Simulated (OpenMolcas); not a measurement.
# MgHSCl (SMILES [SH][Mg][Cl]) at FNO-MP2/pc-2 (Cholesky decomposition, virtual fraction 0.5)

What is the energy difference between two shapes of MgHSCl at FNO-MP2/pc-2 (Cholesky decomposition, virtual fraction 0.5)? 

The results are computed with OpenMolcas 26.06.

2 further runs of the same task are left out: 1 that didn't finish, 1 set aside as unsound or not needed.

### 1 The structure to begin with

MgHSCl: 4 atoms, total charge 0, spin state singlet. SMILES: `[SH][Mg][Cl]`. The coordinates come from a PBE0-D4/def2-TZVP relaxation.

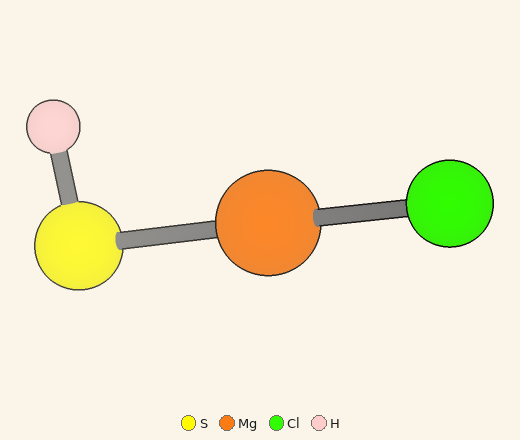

Viewed from a chosen angle; sulfur yellow, magnesium orange, chlorine green, hydrogen pink.

### 2 The energy at FNO-MP2/pc-2 (Cholesky decomposition, virtual fraction 0.5)

Input file run.input:

```
&GATEWAY
BasisSet
S.pc-2....
S1 -0.319800 1.572300 -0.514300 angstrom
End of Basis
BasisSet
Mg.pc-2....
Mg2 -0.241400 -0.656200 -0.055400 angstrom
End of Basis
BasisSet
Cl.pc-2....
Cl3 -0.189400 -2.791200 0.368500 angstrom
End of Basis
BasisSet
H.pc-2....
H4 0.806300 1.814800 0.180700 angstrom
End of Basis
&SEWARD
High
&SCF
PrOrbitals=1 1
&MBPT2
FNOMP2=0.5
DoMP2
Frozen=11
```

Command:

```sh
$ export MOLCAS_MEM=1860
$ pymolcas run.input > run.log
```

Standard output (excerpt; [...] marks lines left out):

```text
--- Start Module: gateway ---
[...]
--- Stop Module: gateway /rc=_RC_ALL_IS_WELL_ ---
[...]
      Basis functions          101
[...]
--- Start Module: scf ---
[...]
       Convergence after  10 Iterations
[...]
::    Total SCF energy                              -1057.3776215970
[...]
      Total spin, S                                     0.0000000000
[...]
      Total electronic charge=   46.000000
      Total            charge=   -0.000000
[...]
      Dipole Moment (debye):
      Origin of the operator (angstrom)=   -0.2374   -0.6662   -0.0512
                   X=  6.5208E-01               Y=  6.4915E-01               Z=  3.1102E-01           Total=  9.7125E-01
      Quadrupole Moment (debye*angstrom):
[...]
--- Stop Module: scf /rc=_RC_ALL_IS_WELL_ ---
[...]
--- Start Module: mbpt2 ---
[...]
WARNING!
Default frozen orbitals as non valence orbitals is overwritten by user input.
Default values:  12
[...]
       Reference weight ( Cref**2 )         =        0.87637
::    Total MBPT2 energy                            -1057.7444190409
[...]
--- Stop Module: mbpt2 /rc=_RC_ALL_IS_WELL_ ---
[...]
```

Run time: 6.6 s. Hardware: 1 thread of Arm Neoverse V2, shared host.

### 3 The distorted shape

Input file run.inp:

```
&GATEWAY
 BASISSET
 S.pc-2....
 S1 -0.332838 1.542488 -0.513682 angstrom
 End of Basis
 BASISSET
 Mg.pc-2....
 Mg2 -0.241791 -0.667867 -0.071723 angstrom
 End of Basis
 BASISSET
 Cl.pc-2....
 Cl3 -0.170844 -2.818414 0.345572 angstrom
 End of Basis
 BASISSET
 H.pc-2....
 H4 0.804024 1.824954 0.129866 angstrom
 End of Basis

&SEWARD
 HIGH

&SCF
 PRORBITALS
 1 1

&MBPT2
 FNOMP2
 0.5
 DOMP2
 FROZEN
 11
```

Command:

```sh
$ export MOLCAS_MEM=1860
$ pymolcas run.inp > run.log
```

Standard output (excerpt; [...] marks lines left out):

```text
--- Start Module: gateway ---
[...]
--- Stop Module: gateway /rc=_RC_ALL_IS_WELL_ ---
[...]
      Basis functions          101
[...]
--- Start Module: scf ---
[...]
       Convergence after  10 Iterations
[...]
::    Total SCF energy                              -1057.3775646464
[...]
      Total spin, S                                     0.0000000000
[...]
      Total electronic charge=   46.000000
      Total            charge=   -0.000000
[...]
      Dipole Moment (debye):
      Origin of the operator (angstrom)=   -0.2350   -0.6898   -0.0645
                   X=  6.5086E-01               Y=  8.0086E-01               Z=  2.6212E-01           Total=  1.0647E+00
      Quadrupole Moment (debye*angstrom):
[...]
--- Stop Module: scf /rc=_RC_ALL_IS_WELL_ ---
[...]
--- Start Module: mbpt2 ---
[...]
WARNING!
Default frozen orbitals as non valence orbitals is overwritten by user input.
Default values:  12
[...]
       Reference weight ( Cref**2 )         =        0.87657
::    Total MBPT2 energy                            -1057.7442024692
[...]
--- Stop Module: mbpt2 /rc=_RC_ALL_IS_WELL_ ---
[...]
```

It took 6.6 s on 1 thread of Arm Neoverse V2, shared host.

### 4 Outcome

Level: FNO-MP2/pc-2 (Cholesky decomposition, virtual fraction 0.5), 11 core orbitals frozen.

| quantity | value |
| --- | --- |
| first shape: total energy | -1057.74442 Eh |
| first shape: dipole moment (mean-field density) | 0.97 D |
| first shape: HOMO energy (Hartree–Fock orbitals) | -10.17 eV |
| first shape: LUMO energy (Hartree–Fock orbitals) | 0.74 eV |
| first shape: HOMO–LUMO gap (Hartree–Fock orbitals) | 10.91 eV |
| first shape: correlation energy (11 core orbitals frozen) | -366.8 mEh |
| distorted shape: total energy | -1057.74420 Eh |
| distorted shape: dipole moment (mean-field density) | 1.06 D |
| distorted shape: HOMO energy (Hartree–Fock orbitals) | -10.21 eV |
| distorted shape: LUMO energy (Hartree–Fock orbitals) | 0.75 eV |
| distorted shape: HOMO–LUMO gap (Hartree–Fock orbitals) | 10.96 eV |
| distorted shape: correlation energy (11 core orbitals frozen) | -366.6 mEh |
| energy change with the atoms displaced | 0.006 eV |

What this shows: With the atoms displaced the energy rises by 0.01 eV (0.1 kcal/mol). The first shape isn't relaxed at this level, so the change isn't measured from a minimum. Mulliken charges (distorted shape) of the mean-field density run from -0.57 on Cl3 to +1.01 on Mg2.
